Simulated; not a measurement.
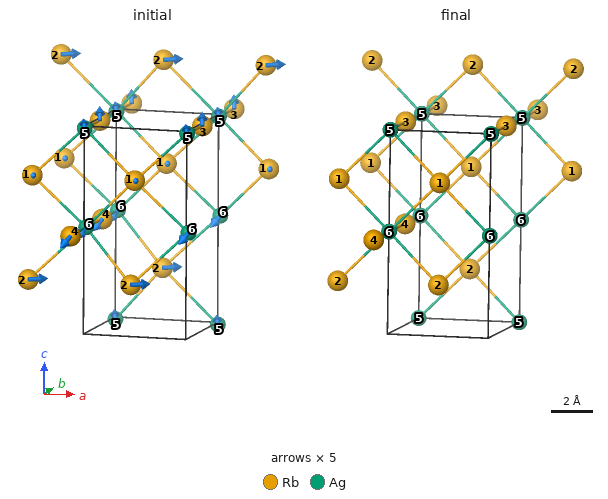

The structure of crystalline Rb2Ag (a generated structure, set up in P1) (coarse preliminary run) before (left) and after (right) a relaxation, at one scale. The blue arrows give the displacements (the part carried along by the change of the cell is left out), magnified 5 times.

The picture is a ball-and-stick view of the cell of the calculation, seen slightly off an axis.

Computed with DFT PBE, scalar-relativistic, plane waves, PAW.

Input file:
```yaml
crystal:
  lattice:
    - [-5.1792224247, 0.0720646549, -0.015309683]
    - [-0.0219011828, -0.0885114757, -7.3513276832]
    - [0.1441293099, -10.3357488451, -0.1237451557]
  atoms:
    - { symbol: Rb, position: [0.4916664925, 0.0058548795, 0.7496965251] }
    - { symbol: Rb, position: [0.4642787563, -0.0148763547, 0.2495318476] }
    - { symbol: Rb, position: [1.0010965467, 0.4867638005, 0.9864997181] }
    - { symbol: Rb, position: [1.0199495051, 0.5165087891, 0.5110214507] }
    - { symbol: Ag, position: [1.0064594993, -0.0111166389, 0.9909534104] }
    - { symbol: Ag, position: [1.0165492002, 0.0168655245, 0.512297048] }
basis:
  ecutwfc: 420
kpoints:
  mp_grid: { grid: [4, 4, 2] }
hamiltonian:
  xc: pbe
scf:
  occupations: { method: gaussian, width: 0.2 }
  lower_state_search: "off"
output:
  forces: true
  stress: true
  eigenvalues: true
relax:
  adjacent_minimum: "off"
  f_tol: 0.025
  max_steps: 60
  cell: { stress_tol: 0.25 }
```

Launched with:
```bash
dft run input.yaml --threads 1 --pin off --max-ram 2048MiB --backend cpu --events-out ev --progress --plain --runs-dir out
```

Q: What changed between the two?

A: Over 3 accepted moves (4 points after the start) the energy falls by 9.9 meV per atom. The largest force component goes from 0.16 to 0.011 eV/Å. The pressure goes from −0.11 to 0.03 GPa. The SCF was repeated once at an unchanged geometry on a basis and grid sized afresh for the cell, which shifted the energy by 0.1 meV per atom at most. The atom that moves furthest relative to the cell is Rb2 (0.21 Å along [3 1 0]). By element the largest moves are Rb 0.21 Å, Ag 0.17 Å. Cell: a 5.180 → 5.093 Å (−1.7 %), b 7.352 → 7.289 Å (−0.9 %), c 10.337 → 10.165 Å (−1.7 %), α 88.6° → 89.4°, β 91.6° → 90.3°, γ 89.7° → 89.8°. Volume −4.1 %. Near-neighbour distances that change, for instance: Rb2–Ag5 3.930 → 3.611 Å, Rb2–Ag6 3.902 → 3.599 Å, Rb1–Ag6 3.426 → 3.572 Å, Rb1–Ag6 (another image) 3.713 → 3.606 Å. Among the angles between lasting bonds that change: Rb1–Ag6–Rb2 171.2° → 179.1°, Ag5–Rb2–Ag6 97.9° → 90.1°, Ag5–Rb2–Ag6 172.9° → 179.7°. The space group, which depends on the tolerance, stays P1 (No. 1). The run took 2.1 min on 1 thread of Intel(R) Xeon(R) Platinum 8259CL CPU @ 2.50GHz (Skylake/Cascade Lake), with other jobs on the host, peak memory 0.69 GiB.
